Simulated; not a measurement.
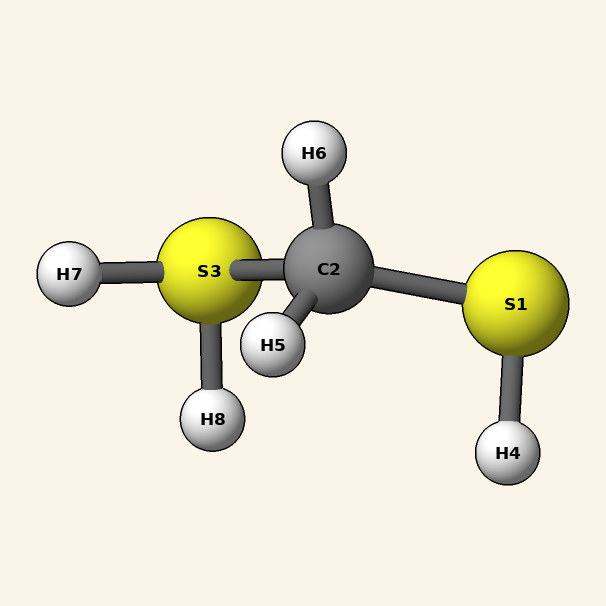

The questions are on Mulliken charges. State: charge +1, singlet. Computed geometry: PBE-D4/def2-SVP optimisation. No frequency run is at hand to confirm it as a minimum. Method: RKS PBE-D4/def2-SVP.

Which atom carries the highest charge (most positive or least negative)?

S3 (0.29 e).

And the lowest?

C2 (−0.27 e).

List the Mulliken charges.

| atom | value (e) |
| --- | --- |
| S1 | 0.13 |
| C2 | −0.27 |
| S3 | 0.29 |
| H4 | 0.13 |
| H5 | 0.17 |
| H6 | 0.19 |
| H7 | 0.18 |
| H8 | 0.18 |

Mulliken values depend strongly on the basis set and can even reverse the polarity of a bond.

Time and hardware: the run behind this (8 atoms in its input) needed 19 s (wall time) on 2 threads of Arm Neoverse V2. The host was shared with other jobs. The program was a development build.
